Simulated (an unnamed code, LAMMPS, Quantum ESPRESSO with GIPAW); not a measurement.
# 27Al and 17O NMR of a model of aluminate glass, part 3 of 3

LAMMPS, the unnamed code and Quantum ESPRESSO with GIPAW; PBE.

So far. Step 3 (Field gradients): The largest coupling is 145.7 MHz, on Ba9 (Ba[7]).

## (6) Sites, surroundings and shifts

To read the numbers as a spectroscopist would, each atom is sorted by its first and second neighbours.

Reference lines, from the same functional and files: 27Al: δ = (560.1 − σ) / 0.902, zero at aqueous Al3+, fitted to 7 measured sites in Al2O3, Al2PO4(OH)3, Al2SiO5, AlOOH, AlPO4 and Na2Al2B2O7, with a scatter of 4.1 ppm (standard error over the points kept). Those crystals were relaxed in atoms and cell by the unnamed code on the PAW set used for this model (soft_2). The σ that goes into the line is σ_iso plus the shape term of a spherical sample, 8.5 ppm here. Of the shifts, all of 27Al (fitted from 12.6 to 70.3 ppm) lie beyond the fitted range, where the error can exceed the scatter.

The shieldings hold no macroscopic shape term. Neighbours count within bond cut-offs, each next neighbour once, also across a shared edge; Qn counts bridges to any network cation, and angles are those at anions between two network cations; modifiers count anions within a fixed reach (Li 2.6, Na and Ca 3.0, Sr 3.2, Ba 3.4, K 3.45 Å to O), and bonds to H stay out of an anion's mean; (×n) marks like atoms. Qn is a tetrahedron with n bridging anions; a number in brackets is a coordination number. C_Q is for 27Al, 17O and 137Ba.

```csv
atom,surroundings,further,mean bond (Å),bridge angle (°),σ_iso (ppm),span (ppm),δ_iso (ppm),C_Q (MHz),η_Q
Al1,Al[4],next 5 Al (an anion bridges three),1.766,135,474.8,64.8,85.1,8.91,0.62
Al2,Al[4],next 4 Al,1.784,117,478.6,59.4,81.0,-7.74,0.88
Al3,Al[4],next 5 Al (an anion bridges three),1.771,133,478.5,55.4,81.0,-7.20,0.61
Al4,Al[4],next 6 Al (an anion bridges three),1.772,136,477.7,37.8,81.9,-5.14,0.97
Al5,Al[4],next 4 Al,1.749,128,467.7,50.5,93.0,-5.49,0.71
Al6,Al[4],next 5 Al (an anion bridges three),1.754,113,464.9,56.0,96.1,9.54,0.90
Al7,Al[4],next 4 Al,1.770,136,471.1,48.0,89.2,7.07,0.32
Al8,Al[4],next 5 Al (an anion bridges three),1.765,127,476.6,59.9,83.1,10.38,0.44
Ba9,Ba[7],-,2.828,-,4977,443,-,145.7,0.37
Ba10,Ba[9],-,2.852,-,4969,329,-,75.8,0.68
Ba11,Ba[8],-,2.801,-,4842,613,-,-98.6,0.74
O12,bridging Al-O-Al,near 1 Ba,1.710,122,155.0,-,-,2.00,0.62
O13,bridging Al-O-Al,near 2 Ba,1.763,155,135.1,-,-,-3.33,0.45
O14,bridging Al-O-Al,near 1 Ba,1.750,133,142.7,-,-,2.91,0.87
O15,O on 3 (AlAlAl),near 1 Ba,1.810,-,197.5,-,-,2.77,0.47
O16,bridging Al-O-Al,near 1 Ba,1.726,139,151.6,-,-,-2.14,0.27
O17,bridging Al-O-Al,near 2 Ba,1.757,144,128.2,-,-,-2.56,0.41
O18,bridging Al-O-Al,near 3 Ba,1.794,134,149.3,-,-,-1.90,0.46
O19,bridging Al-O-Al,near 2 Ba,1.736,117,129.6,-,-,3.10,0.28
O20,O on 3 (AlAlAl),-,1.820,-,200.5,-,-,-2.42,0.76
O21,bridging Al-O-Al,near 2 Ba,1.760,106,130.5,-,-,-1.81,0.40
O22,bridging Al-O-Al,near 1 Ba,1.765,127,139.7,-,-,2.22,0.97
O23,bridging Al-O-Al,near 2 Ba,1.775,119,103.5,-,-,2.83,0.18
O24,bridging Al-O-Al,near 2 Ba,1.764,111,102.6,-,-,1.64,0.46
O25,bridging Al-O-Al,near 2 Ba,1.740,136,139.6,-,-,-2.48,0.69
O26,bridging Al-O-Al,near 2 Ba,1.773,118,118.8,-,-,-1.42,0.60
```

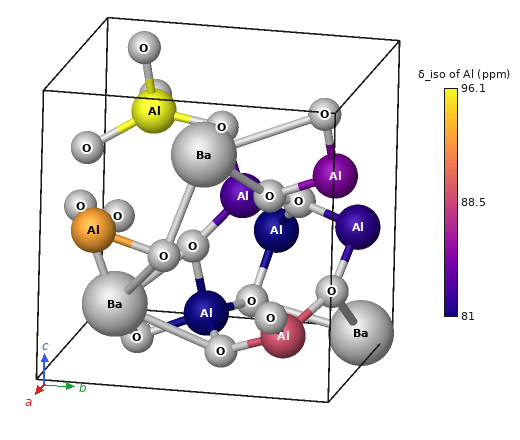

The Al atoms coloured by δ_iso. Bonds to atoms that aren't drawn are left out. Some periodic images of atoms are drawn too.

Gathered by surroundings (P_Q = |C_Q| (1 + η²/3)^½):

```csv
nucleus,surroundings,atoms,scale,mean (ppm),range (ppm),mean P_Q (MHz)
27Al,Al[4],8,δ_iso,86.3,81.0 to 96.1,8.28
17O,bridging Al-O-Al,13,σ_iso,132.8,102.6 to 155.0,2.45
17O,O on 3 (AlAlAl),2,σ_iso,199.0,197.5 to 200.5,2.76
137Ba,Ba[8],1,σ_iso,4842,-,107.18
137Ba,Ba[9],1,σ_iso,4969,-,81.45
137Ba,Ba[7],1,σ_iso,4977,-,149.04
```

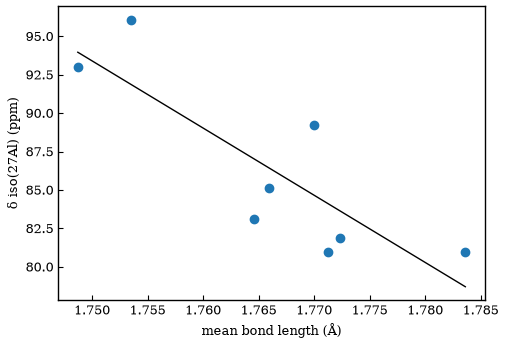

δ_iso of the Al[4] sites against their mean bond length, with a straight-line fit.

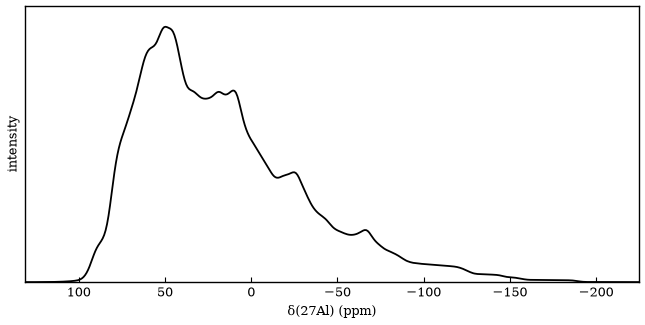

Simulated spectrum: 27Al fast MAS, 7.05 T (78.3 MHz), central transition to second order, lines broadened by 6 ppm; rigid lattice, with dipolar and J couplings and satellite transitions left out. Well-separated maxima, weaker and overlapping ones left out (ppm: height): 50: 1.00.

## (7) Outcome

| Quantity | Value |
| --- | --- |
| non-bridging anions per network cation | 0.00 |
| 27Al, Al with 4 neighbours | 8 atoms, mean δ_iso 86.3 ppm, mean P_Q 8.28 MHz |
| 17O, bridging Al-O-Al | 13 atoms, mean σ_iso 132.8 ppm, mean P_Q 2.45 MHz |
| 17O, O on 3 (AlAlAl) | 2 atoms, mean σ_iso 199.0 ppm, mean P_Q 2.76 MHz |
| 137Ba, Ba with 8 neighbours | 1 atom, mean σ_iso 4842 ppm, mean P_Q 107.18 MHz |
| 137Ba, Ba with 9 neighbours | 1 atom, mean σ_iso 4969 ppm, mean P_Q 81.45 MHz |
| 137Ba, Ba with 7 neighbours | 1 atom, mean σ_iso 4977 ppm, mean P_Q 149.04 MHz |

The 26 atoms fall into 6 classes of surroundings; 27Al covers δ_iso 81.0 to 96.1 ppm over Al[4]. Over the 8 sites of class Al[4], δ_iso falls with the mean bond length, by 4.4 ppm for each 0.01 Å (correlation -0.83; few points, so a rough guide). Not shown: 1 further run without a result: gipaw.x (files without GIPAW data) reached its time limit. The shares of structural units belong to this one small cell, cooled at 20 K/ps, and are not those of a real glass; strain and the lack of motion tend to raise C_Q of tetrahedral and modifier sites. The cell's shape was held, which leaves principal stresses that differ by up to 6.5 GPa. In tests on four oxide crystals this set-up gave field gradients 4 to 9 % above those of a second PAW code at oxygen, and 6 % below at Al in corundum. The cell is left under a pressure of 6.7 GPa by the relaxation at fixed volume, which shifts bonds, angles and the values that follow them. Spin-orbit coupling is missing, which matters for the heavy atoms and their light neighbours. Semilocal functionals place the empty d states of Ba too low, which deshields neighbouring O and F too much. The response used a single k-point, (¼, ¼, ¼). In tests on three oxide cells of about 25 atoms that left errors of 1 to 3.5 ppm on Si and Al, under 1 ppm on B, Li and H and 5 to 12 ppm on O (r.m.s., against a shifted 2×2×2 mesh); other nuclei were not tested. Spans missed by up to 10 ppm on Si and Al and by tens of ppm on O, so none are given for anions.

Measured cost of this study's runs, whether or not they are used above (Ba3Al8O15, 26 atoms), on shared hosts:

| program | run | level | k-mesh | cutoff | hardware | wall time |
| --- | --- | --- | --- | --- | --- | --- |
| unnamed code | relaxation of atoms | PBE | 2×2×2 | 420 eV | 4 threads of Arm Neoverse V1 | 37 s |
| unnamed code | SCF and fields at the nuclei | PBE | 2×2×2 | 420 eV | 2 threads of Intel Xeon at 2.30GHz | 8.8 s |

Each time is that of one step. Some steps read the files of earlier runs, which need not all be listed here.

[Banner, clock, file and message-heading lines were taken out of the pw.x and gipaw.x logs.]

[Logs are printed without paths, hosts, clocks, repeated set-up lines and the standing remarks that a program may print on its own settings, such as how far it seeks lower states.]

[Hosts, paths, dates, database ids (printed as entryN), source tags and the programs' standing remarks are cut or masked in the printed files.]

[Where a shifted k mesh is named, it is that of the shielding runs; field gradients and relaxations by the unnamed code can have run on the unshifted mesh.]

[This study's Quantum ESPRESSO runs used a patched development version (8.0dev).]
